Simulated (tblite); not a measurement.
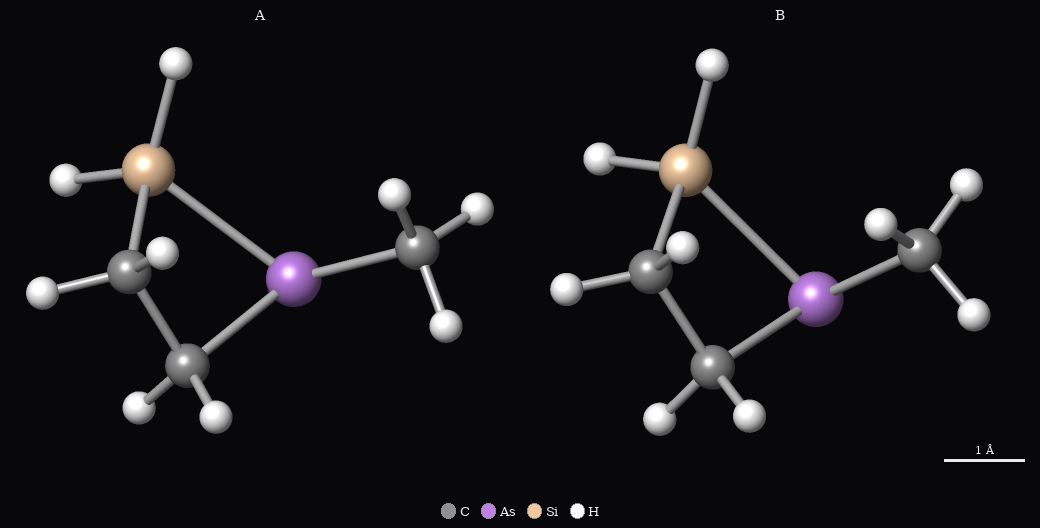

Two geometries of C₃H₉AsSi, drawn at one scale. One is the start of a relaxation, the other its converged end. Style: ball-and-stick. Shown at a tilt.

All numbers below come from tblite 0.8.0, GFN2-xTB geometry optimisation, gas phase. 

Question: Which one is relaxed?

Answer: Structure B is the relaxed one. The atom that moves furthest after the best rigid fit is an H atom (0.57 Å). Largest moves by element: H 0.57 Å, As 0.37 Å, C 0.24 Å, Si 0.23 Å. Near-neighbour distances that change, for instance: C–Si 1.839 → 1.912 Å, As–Si 2.306 → 2.358 Å, As–C 1.966 → 2.007 Å, C–H 1.125 → 1.091 Å. Among the angles between lasting bonds that change: C–As–Si 115.7° → 96.2°, C–As–C 111.3° → 97.4°, Si–C–H 108.8° → 117.8°. Among other motions, torsion angles change about As–C by about 25°. The energy falls by 78.3 kJ/mol in 89 geometry steps. The run took 0.79 s on 1 thread of Arm Neoverse N1, on a shared host.
